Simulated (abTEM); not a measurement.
# How MgO diffracts electrons along [100]

MgO in the hexagonal space group P6₃mc, with a = 3.315 Å and c = 5.121 Å. A parallel beam of 300 keV electrons enters along [100]; the intensities behind ever thicker crystals come from a multislice simulation (abTEM), averaged over 3 snapshots of vibrating atoms. Each diffracted beam stands for itself alone; its equivalents by symmetry are as strong.

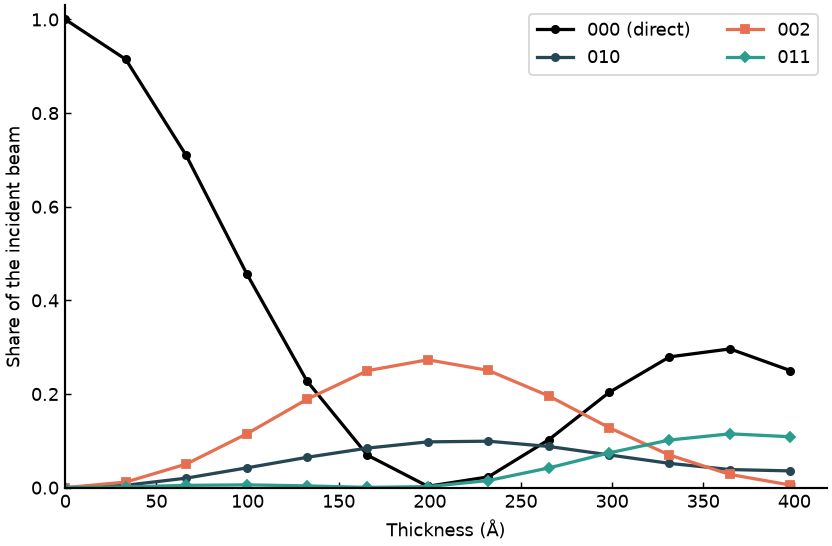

The direct beam falls to 0 % near 199 Å and is back at 30 % near 365 Å. Electrons scatter so strongly that those in the diffracted beams are scattered back again; in thick crystals intensity swings to and fro between the beams. The strongest diffracted beam, 002, reaches 27.3 % at 199 Å. The potential includes the change by bonding. With free atoms instead, the largest difference among the thicknesses shown is on 000 at 332 Å: 40.8 instead of 27.9 %. MgO normally takes another structure (Fm3̄m).

Run time: 54 s on 1 thread of Arm Neoverse N1, shared host (abTEM, diffraction pattern, MgO).
